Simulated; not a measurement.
# Vibrational modes of NaCl

NaCl, hexagonal, space group P6₃/mmc (No. 194), with a = 3.885 Å and c = 6.748 Å. The arrows show how the atoms move in one of the vibrations at the zone centre; half a period later all arrows turn round. Modes computed with PBEsol by density-functional perturbation theory on 2 × 2 × 1 wavevectors (a plane-wave cutoff of 420 eV and 6 × 6 × 4 k-points), at the computed lattice constants.

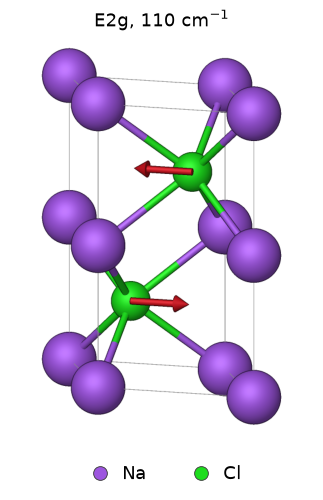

The E2g mode at 110 cm⁻¹ is twofold, so the motion can also point elsewhere; in it the Na atoms stay at rest and the Cl atoms move. It is seen in Raman scattering.

The structure was drawn up for calculations; no measured crystal of this kind stands behind it.

Measured cost: 2.2 min on 4 threads of Arm Neoverse V2, shared host (DFPT phonons and Raman tensors, PBEsol, NaCl, 4 atoms, k-mesh 6×6×4, cutoff 420 eV, q-mesh 2×2×1).
